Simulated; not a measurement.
# Amorphous Al₂O₃: distribution of bond angles

Amorphous Al₂O₃ at 3.29 g/cm³. 75 atoms were held at 4000 K as a melt, then quenched to 300 K at 60 K/ps, with the pair potential of Pedone and co-workers (2006). After that cell and atoms were relaxed with r²SCAN, which took the density from 3.17 to 3.29 g/cm³.

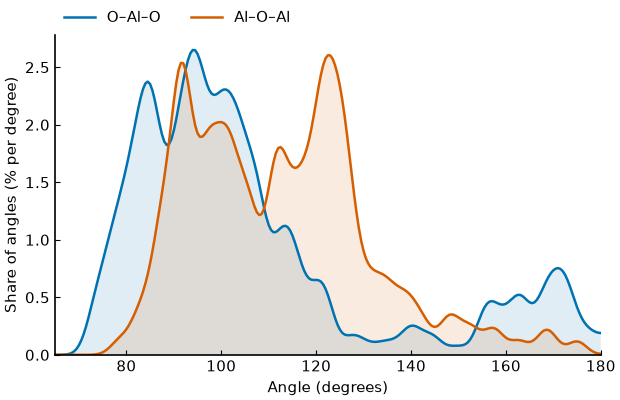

The O–Al–O angles average 106.5° with a standard deviation of 26.8°; 13 of the 30 Al atoms have four neighbours, 10 six and 7 five, counted to 2.5 Å. The Al–O–Al angles average 112.6° with a standard deviation of 19.1°. The curves are smoothed by 2°.

Unless a measurement is named, the values are calculated.

Cost of the run (cell relaxation, r2SCAN, Al2O3, 75 atoms, k-mesh 1×1×1, cutoff 500 eV): 45 s of wall time on 8 threads of Intel Xeon at 2.70GHz, shared host.
